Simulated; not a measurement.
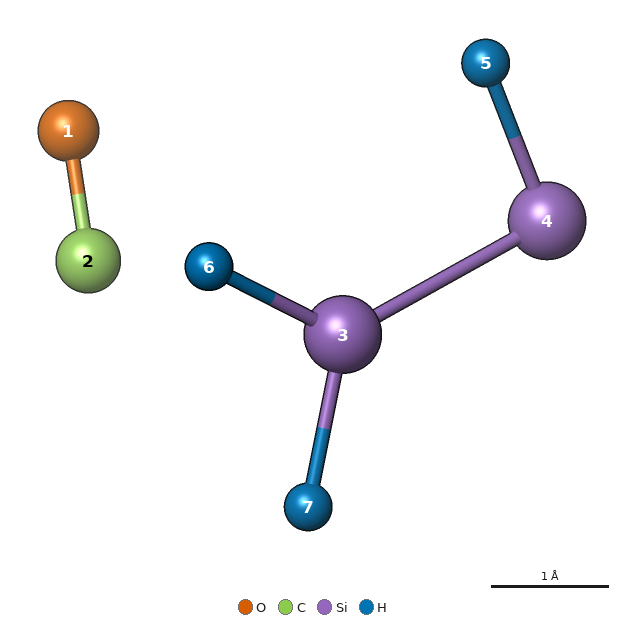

The species has charge −1 and is a spin singlet. Computed geometry: PBE0-D4/def2-TZVPD optimisation. No frequency run is at hand to confirm it as a minimum.

List the bonds and their lengths.

| bond | length (Å) |
| --- | --- |
| O1–C2 | 1.131 |
| Si3–Si4 | 2.192 |
| Si3–H6 | 1.508 |
| Si3–H7 | 1.505 |
| Si4–H5 | 1.540 |

Cost: the PBE0-D4/def2-TZVPD run behind this (7 atoms in its input) needed 58 s of wall time on 2 threads of Intel Xeon 6975P-C. The host was shared, so the time is rough. The program was a development build.
